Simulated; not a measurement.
# TaN/SiC/HfN, plane by plane

A film of SiC between TaN and HfN, with empty space beyond the electrodes. The atoms were relaxed with PBE.

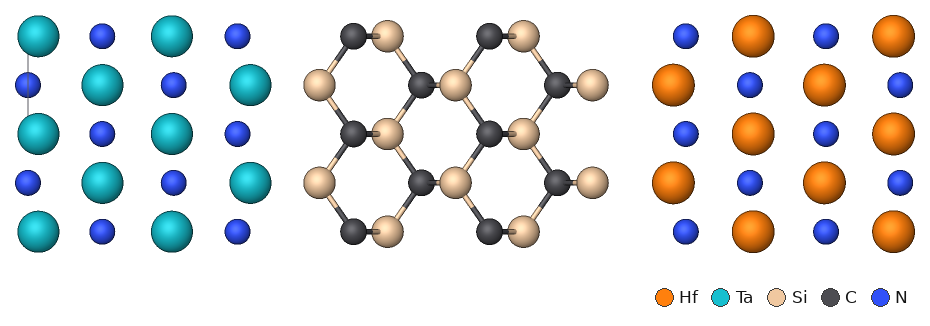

SiC has the zinc-blende structure here. Left to right the picture shows four planes of TaN, nine planes that each hold Si or C, and four planes of HfN. From its first to its last plane the SiC film measures 8.73 Å. Next to it the electrodes' nearest planes stand 2.41 Å away on the left and 2.78 Å on the right. To share one net in the plane, the materials are stretched (+) or compressed (−) along the interface: SiC by +0.9 % and HfN by −2.4 %.

| plane | atoms | distance to the next (Å) |
| --- | --- | --- |
| 1 | 1 N and 1 Ta | 2.21 |
| 2 | 1 N and 1 Ta | 2.25 |
| 3 | 1 N and 1 Ta | 2.28 |
| 4 | 1 N and 1 Ta | 2.41 |
| 5 | 1 Si | 1.09 |
| 6 | 1 C | 1.09 |
| 7 | 1 Si | 1.09 |
| 8 | 1 C | 1.09 |
| 9 | 1 Si | 1.09 |
| 10 | 1 C | 1.09 |
| 11 | 1 Si | 1.08 |
| 12 | 1 C | 1.12 |
| 13 | 1 Si | 2.78 |
| 14 | 1 N and 1 Hf | 2.30 |
| 15 | 1 N and 1 Hf | 2.36 |
| 16 | 1 N and 1 Hf | 2.29 |
| 17 | 1 N and 1 Hf |  |

Cost of the run (relaxation of atoms, PBE, Hf4Ta4Si5C4N8, 25 atoms, k-mesh 8×8×1, cutoff 420 eV): 5.3 min of wall time on 4 threads of Arm Neoverse V1, shared host.
